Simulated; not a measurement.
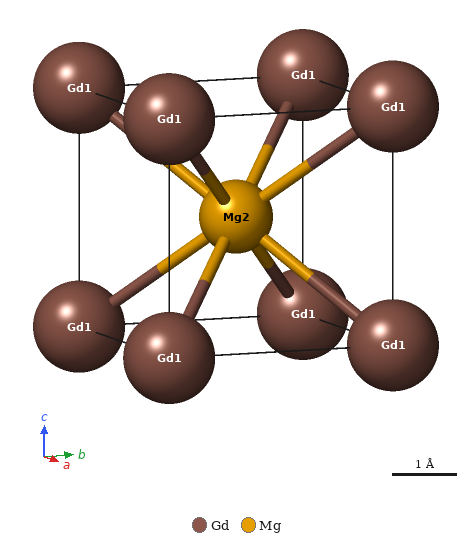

Fig. 1: The structure (ball-and-stick view of the cell of the calculation, seen slightly off an axis; atoms are numbered from 1 in the order of the input).

Single-point calculation of GdMg

GdMg (2 atoms in the cell), computed with DFT PBE, scalar-relativistic, plane waves, PAW, spin-polarised.

The structure was built on a prototype by a generator; it need not be a known phase. Figures and captions count atoms from 1; the log counts them from 0 in places.

Input:
```yaml
crystal:
  lattice:
    - [3.8239986272, 0.0, 0.0]
    - [0.0, 3.8239986272, 0.0]
    - [0.0, 0.0, 3.8239986272]
  atoms:
    - { symbol: Gd, position: [0.0, 0.0, 0.0], spin: 7.0 }
    - { symbol: Mg, position: [0.5, 0.5, 0.5] }
basis:
  ecutwfc: 420
kpoints:
  mp_grid: { grid: [6, 6, 6] }
hamiltonian:
  xc: pbe
scf:
  occupations: { method: gaussian, width: 0.1 }
  lower_state_search: "off"
output:
  forces: true
  stress: true
  eigenvalues: true
  populations: true
magnetization:
  spin_polarized: true
```

Command:
```bash
dft run input.yaml --threads 4 --pin off --max-ram 10240MiB --backend cpu --events-out ev --progress --plain --runs-dir out
```

Output:
```
Gd: projections on atomic orbitals take those of the free atom [Kr 4d10] 4f7 5s2 5p6 5d1 6s2, of charge +0.00 (hamiltonian.pseudopotentials.projection_atoms); the dataset's partial waves leave at most 2.5e-4 of an orbital's norm unspanned inside its sphere
Engine: dft, aarch64-unknown-linux-gnu
Pseudopotentials: kind: paw
Pseudopotential: Gd, paw, valence charge 18, recommended cutoff 420 eV (normal), Gd.paw
Pseudopotential: Mg, paw, valence charge 10, recommended cutoff 420 eV (normal), Mg.paw
Functional definition: PBE
  parameter kappa = 0.804
  parameter beta = 0.06672455060314922
  exchange = pbe_x(kappa = kappa, mu = beta*pi^2/3)
  correlation = pbe_c(beta = beta)
Crystal: 2 atoms, lattice volume = 55.918 Å³
Basis set: ecut = 420 eV, 1045 PW (Γ), exchange–correlation on 54×54×54 points (8 copies of the dense FFT grid, shifted against one another)
Bands: 22, of which v1, the nominal top of the filled ones, is band 14 counted from 1 (13 counted from 0)
Symmetry: 48 space group operations
Space group: Pm-3m (ITA 221), of the structure as read, at distance tolerance 3.8e-5 Å
Magnetic group: BNS 221.92 (UNI 1594), of the structure as read, at distance tolerance 3.8e-5 Å
k-points: 20 of 216
Non-local potential: Gd, projectors of the file, l = 0: 3, l = 1: 2, l = 2: 2, l = 3: 3
Non-local potential: Mg, projectors of the file, l = 0: 3, l = 1: 2, l = 2: 1
PAW form: soft (Blöchl's): semilocal exchange-correlation on the pseudo side does not see the compensation charge
PAW one-centre angular grid: Gd, 590 points (default); XC on 64 Gauss nodes
PAW one-centre angular grid: Mg, 110 points (default); XC on 64 Gauss nodes
Initial density: superposition of atomic densities (chi_scale 0.1, normalization cell)
Starting moments: Σ|m| = 7 μB on 1 of 2 sites
Initial wavefunctions: pseudopotential atomic-orbital guess
Functional: x = pbe(κ = 0.804, μ = 0.2195149727645171), c = pbe(β = 0.06672455060314922)
SCF iter   1: F=—  HF=-11253.726719 eV  |F-HF|=—  |Δ(HF+E_count)|=         —  Δρ=2.26e-1 (↑1.81e-1 ↓2.26e-1)  dr2=1.11e0  dr2_m=2.11e1  M=7.998 μB ∫|m|=7.998 μB  β_m=1.00  ethr=3.10e-3  ⟨swp⟩=5.8  Hψ=3724  notcnv=0
preconditioner: auto → Resta (q_TF=auto, 2.431 Å⁻¹)  ε∞=18.4  [insulator: Δε(μ)=0.133 eV  Ē_g=4.127 eV  σ=0.100 eV  W_gap=0.52  n_scr=18 (ndim 8)  ℏωp=17.2 eV  f_vac=0.000  D(μ)=1.15/eV (n_scr^D=6)  ε∞_Penn≈18.4]
spin=Collinear: Resta preconditioning applied to the charge; magnetization (m = ρ↑ − ρ↓) channel mixes plain (no charge-response kernel on spin).
SCF iter   2: F=—  HF=-11249.941721 eV  |F-HF|=—  |Δ(HF+E_count)|=    3.78e0  Δρ=4.70e-2 (↑1.31e-2 ↓4.70e-2)  dr2=1.38e0  dr2_m=2.98e-1  M=7.003 μB ∫|m|=7.003 μB  β_m=0.30  ethr=3.10e-3  ⟨swp⟩=2.4  Hψ=2001  notcnv=0  defer=45
preconditioner: auto → Kerker (q_TF=auto, 2.431 Å⁻¹)  [metal: Δε(μ)=0.011 eV  Ē_g=7.871 eV  σ=0.100 eV  W_gap=0.06  n_scr=18 (ndim 8)  ℏωp=19.2 eV  f_vac=0.000  D(μ)=10.38/eV (n_scr^D=178)]
spin=Collinear: Kerker preconditioning applied to the charge; magnetization (m = ρ↑ − ρ↓) channel mixes plain (no charge-response kernel on spin).
SCF iter   3: F=—  HF=-11253.409770 eV  |F-HF|=—  |Δ(HF+E_count)|=    3.47e0  Δρ=3.85e-2 (↑6.92e-3 ↓3.85e-2)  dr2=6.48e-1  dr2_m=2.36e-1  M=7.764 μB ∫|m|=7.765 μB  β_m=1.00  ethr=3.10e-3  ⟨swp⟩=2.6  Hψ=1713  notcnv=0  defer=46
SCF iter   4: F=—  HF=-11254.396664 eV  |F-HF|=—  |Δ(HF+E_count)|=   9.87e-1  Δρ=1.00e-2 (↑9.05e-3 ↓1.00e-2)  dr2=2.21e-1  dr2_m=2.50e-4  M=7.727 μB ∫|m|=7.728 μB  β_m=0.30  ethr=2.31e-3  ⟨swp⟩=2.0  Hψ=1176  notcnv=0  defer=42
SCF iter   5: F=—  HF=-11255.324659 eV  |F-HF|=—  |Δ(HF+E_count)|=   9.28e-1  Δρ=4.44e-3 (↑4.44e-3 ↓2.00e-3)  dr2=3.17e-2  dr2_m=1.11e-3  M=7.687 μB ∫|m|=7.689 μB  β_m=0.30  ethr=7.90e-4  ⟨swp⟩=2.0  Hψ=1530  notcnv=0  defer=42
SCF iter   6: F=—  HF=-11255.801751 eV  |F-HF|=—  |Δ(HF+E_count)|=   4.77e-1  Δρ=1.49e-2 (↑2.32e-3 ↓1.49e-2)  dr2=9.12e-2  dr2_m=3.35e-2  M=7.512 μB ∫|m|=7.514 μB  β_m=0.30  ethr=1.13e-4  ⟨swp⟩=2.0  Hψ=1452  notcnv=0  defer=42
SCF iter   7: F=—  HF=-11256.032862 eV  |F-HF|=—  |Δ(HF+E_count)|=   2.31e-1  Δρ=5.39e-3 (↑4.02e-3 ↓5.39e-3)  dr2=2.08e-2  dr2_m=6.74e-3  M=7.579 μB ∫|m|=7.581 μB  β_m=1.00  ethr=1.13e-4  ⟨swp⟩=2.0  Hψ=1401  notcnv=0  defer=42
SCF iter   8: F=—  HF=-11256.161717 eV  |F-HF|=—  |Δ(HF+E_count)|=   1.29e-1  Δρ=5.83e-3 (↑4.38e-3 ↓5.83e-3)  dr2=1.19e-3  dr2_m=1.33e-2  M=7.641 μB ∫|m|=7.643 μB  β_m=1.00  ethr=7.44e-5  ⟨swp⟩=2.4  Hψ=1265  notcnv=0  defer=42
SCF iter   9: F=—  HF=-11256.187310 eV  |F-HF|=—  |Δ(HF+E_count)|=   2.56e-2  Δρ=2.35e-3 (↑7.33e-4 ↓2.35e-3)  dr2=4.63e-3  dr2_m=4.10e-4  M=7.665 μB ∫|m|=7.667 μB  β_m=1.00  ethr=4.27e-6  ⟨swp⟩=2.0  Hψ=1450  notcnv=0  defer=39
SCF iter  10: F=—  HF=-11256.215749 eV  |F-HF|=—  |Δ(HF+E_count)|=   2.84e-2  Δρ=1.52e-3 (↑1.03e-3 ↓1.52e-3)  dr2=3.45e-3  dr2_m=4.40e-5  M=7.674 μB ∫|m|=7.676 μB  β_m=0.30  ethr=4.27e-6  ⟨swp⟩=2.0  Hψ=1246  notcnv=0  defer=39
Mixer restart at iter 10: flushing history
spin-set hold released at iteration 10 (site moments contracting): the magnetisation degrees of freedom join the quasi-Newton model from the next iteration; the mixer history was flushed
SCF iter  11: F=—  HF=-11256.231972 eV  |F-HF|=—  |Δ(HF+E_count)|=   1.62e-2  Δρ=4.64e-4 (↑4.64e-4 ↓2.08e-4)  dr2=1.89e-4  dr2_m=2.60e-5  M=7.666 μB ∫|m|=7.668 μB  β_m=0.62  ethr=4.27e-6  ⟨swp⟩=2.0  Hψ=1388  notcnv=0  defer=39
SCF iter  12: F=—  HF=-11256.254007 eV  |F-HF|=—  |Δ(HF+E_count)|=   2.20e-2  Δρ=4.41e-3 (↑1.56e-3 ↓4.41e-3)  dr2=1.79e-2  dr2_m=1.21e-3  M=7.697 μB ∫|m|=7.699 μB  β_m=0.46  ethr=6.76e-7  ⟨swp⟩=2.7  Hψ=1853  notcnv=0  defer=39
SCF iter  13: F=—  HF=-11256.248687 eV  |F-HF|=—  |Δ(HF+E_count)|=   5.32e-3  Δρ=5.53e-4 (↑1.65e-4 ↓5.53e-4)  dr2=2.81e-4  dr2_m=2.76e-5  M=7.675 μB ∫|m|=7.677 μB  β_m=0.73  ethr=6.76e-7  ⟨swp⟩=2.6  Hψ=1708  notcnv=0  defer=39
SCF iter  14: F=—  HF=-11256.248633 eV  |F-HF|=—  |Δ(HF+E_count)|=   5.41e-5  Δρ=9.07e-5 (↑8.33e-5 ↓9.07e-5)  dr2=1.82e-5  dr2_m=7.80e-7  M=7.673 μB ∫|m|=7.675 μB  β_m=0.77  ethr=6.76e-7  ⟨swp⟩=1.6  Hψ=1105  notcnv=0  defer=39
SCF iter  15: F=—  HF=-11256.248640 eV  |F-HF|=—  |Δ(HF+E_count)|=   7.19e-6  Δρ=9.32e-5 (↑2.33e-5 ↓9.32e-5)  dr2=2.56e-6  dr2_m=1.50e-6  M=7.672 μB ∫|m|=7.674 μB  β_m=0.88  ethr=6.50e-8  ⟨swp⟩=2.1  Hψ=1329  notcnv=0  defer=39
SCF iter  16: F=—  HF=-11256.248642 eV  |F-HF|=—  |Δ(HF+E_count)|=   1.49e-6  Δρ=7.98e-6 (↑7.98e-6 ↓7.08e-6)  dr2=1.07e-7  dr2_m=2.39e-9  M=7.672 μB ∫|m|=7.674 μB  β_m=0.92  ethr=9.14e-9  ⟨swp⟩=2.0  Hψ=1263  notcnv=0  defer=39
SCF iter  17: F=-11256.248642 eV  HF=-11256.248642 eV  |F-HF|=1.47e-8  |Δ(HF+E_count)|=   8.23e-9  Δρ=6.22e-6 (↑1.83e-6 ↓6.22e-6)  dr2=2.80e-8  dr2_m=4.22e-9  M=7.672 μB ∫|m|=7.674 μB  ethr=3.57e-10  ⟨swp⟩=8.2  Hψ=3615  notcnv=0
SCF 1 converged in 17 iterations: F = -11256.248642 eV  dr2 = 2.80e-8
  greatest PAW one-centre occupation: 1.000 electrons in one spin orbital (limit 2), on the Mg atom at site 1 (counted from 0), in its partial waves of l = 0
```

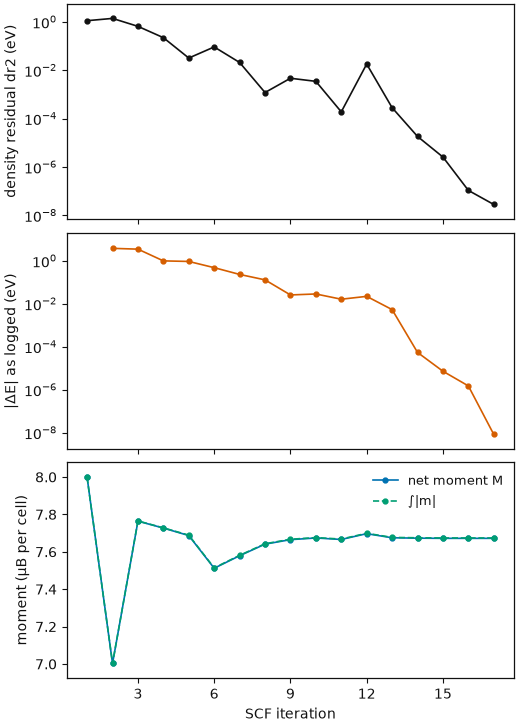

Fig. 2: Convergence of the self-consistent field: density residual dr2, size of the energy change and magnetic moment against the SCF iteration. The residual falls unevenly and jumps up by a factor of two or more 3 times on the way down. The net moment goes from 8.0 to 7.7 μB per cell.

```
SCF converged after 17 iterations
Magnetization: 7.6717 μB (17.8359 up, 10.1641 down)
Absolute magnetization: 7.6749 μB (∫|ρ↑−ρ↓|, with the PAW one-centre terms)
Spin contamination: 0.0154 ħ² per cell (⟨S²⟩ above its minimum at these occupations)
Per-site moments (μB) at R_I (Å): [(7.239551329706468, 1.3660679815167078), (0.03884012513223928, 1.3660679815167078)]
Free energy (F): -11256.248642 eV
Harris-Foulkes:  -11256.248642 eV  (|F-HF|=1.47e-8)
Internal energy: -11256.239971 eV  (E = F + TS)
E sigma→0 (E₀):  -11256.244306 eV
Entropy (-TS):   -0.008671 eV (-4.335 meV/atom)
Fermi energy:    9.414401 eV
--- Per-component energies (eV) ---
  E_band       = -397.768507
  E_kinetic    = 476.574423
  E_local      = -3774.531902  (includes V_loc(G=0)·N_el)
  E_nonlocal   = 386.005944
  E_hartree    = 1467.541419
  E_xc         = -261.104507
  E_vxc        = -288.816228  (∫ρ·V_xc dr)
  E_paw        = -6742.132457  (= ΣΔE_a)
  E_vpaw       = -132.093162  (= ΣTr[D̂ρ^β])
  E_aug_tail   = -0.000001  (compensation charges beyond the density's cutoff)
  E_ewald      = -2808.592891
  E_smearing   = -0.008671  (= −TS)
  E_closure    = -0.000000  (closes the sum)
  Σ components = -11256.248642   (vs F -11256.248642, Δ=0.00e0)
--- Forces (eV/Å), atoms counted from 1 ---
  atom   1  Gd    -0.00000000    -0.00000000    -0.00000000
  atom   2  Mg     0.00000000    -0.00000000     0.00000000
  max |Σ_I F_I| component: 1.66e-29 eV/Å
--- Stress (GPa, compression-positive) ---
        0.298752      -0.000000       0.000000
        0.000000       0.298752       0.000000
        0.000000       0.000000       0.298752
  P = ⅓ Tr σ = 0.2988 GPa (2.988 kbar)
--- Band table (eV; the first three rows and the last of 40) ---
  k-point 0 ↑: bands = ["-65.9276", "-35.8490", "-32.6816", "-32.6816", "-32.6816", "-13.1748", "-13.1748", "-13.1748", "3.6331", "4.6830", "4.6830", "4.6830", "4.6927", "4.6927", "4.6927", "4.7044", "8.6753", "8.6753", "12.8277", "12.8277", "12.8277", "14.1299"]
  k-point 1 ↑: bands = ["-65.9276", "-35.8466", "-32.6820", "-32.6815", "-32.6815", "-13.2322", "-13.1700", "-13.1700", "3.9961", "4.6694", "4.6862", "4.6862", "4.6864", "4.6990", "4.6990", "4.7018", "8.6740", "8.8330", "11.9334", "11.9334", "12.9011", "13.2859"]
  k-point 2 ↑: bands = ["-65.9276", "-35.8418", "-32.6828", "-32.6814", "-32.6814", "-13.3447", "-13.1604", "-13.1604", "4.6386", "4.6743", "4.6885", "4.6885", "4.6966", "4.7163", "4.7163", "4.9957", "7.9506", "9.1983", "11.0184", "11.0184", "13.0560", "13.3056"]
  k-point 19 ↓: bands = ["-65.9280", "-32.6841", "-32.6841", "-32.6841", "-32.6423", "-10.9811", "-10.9811", "-10.9811", "8.3886", "8.3886", "8.3886", "9.5069", "9.9218", "9.9218", "9.9218", "9.9526", "9.9526", "9.9526", "11.7300", "13.8727", "13.8727", "13.8727"]
--- Löwdin populations: 2 sites ---
  site symbol       q [e]    m [muB]
     0     Gd     18.6610     7.6390
     1     Mg      8.9958    -0.0296
  spilling = 0.012255 (of n_electrons = 28.000000)
```

File populations.tsv:
```
# site	symbol	l	j	q_up	q_dn
# orbitals = lowdin
# n_electrons = 28.000000
# spilling = 0.012255
# projection_atom_Gd: [Kr 4d10] 4f7 5s2 5p6 5d1 6s2
0	Gd	0_5S	-	0.989649	0.991150
0	Gd	0_6S	-	0.494553	0.467424
0	Gd	1_5P	-	2.995016	2.987484
0	Gd	2_5D	-	1.673989	0.949492
0	Gd	3_4F	-	6.996824	0.115464
1	Mg	0_2S	-	0.996884	0.996723
1	Mg	0_3S	-	0.486306	0.516161
1	Mg	1_2P	-	2.999887	2.999844
```

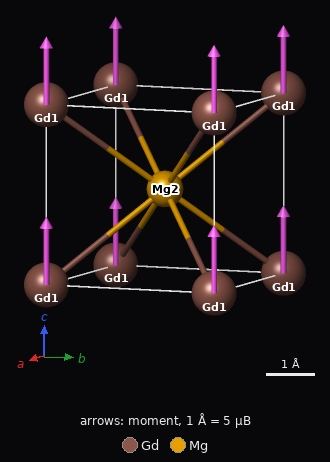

Fig. 3: Magnetic moments of the sites as pink arrows (ball-and-stick view of the cell of the calculation, seen slightly off an axis; atoms are numbered from 1 in the order of the input); small moments hardly show. The run is collinear, so the axis drawn is arbitrary. Site moments: Gd1 (7.24 μB). They are counted near the atoms and needn't add up to the moment of the cell.

Results in brief:

| quantity | value |
| --- | --- |
| outcome | converged |
| space group (tolerance 0.01 Å) | Pm-3m (221) |
| electrons treated | 28 |
| free energy | −11256.2486 eV |
| Fermi energy | 9.414 eV |
| gap on the k-point mesh | none (metallic) |
| net moment of the cell | 7.67 μB |
| integrated absolute moment | 7.67 μB |
| pressure | 0.30 GPa |
| largest force (length of the vector) | under 0.001 eV/Å |
| hardware | 4 threads of Arm Neoverse V1, 24 GiB of memory available, shared host |
| wall time | 1.9 s (CPU time 6 s) |
| peak memory | 0.34 GiB |

Remarks:

The electronic state found may not be the lowest one.
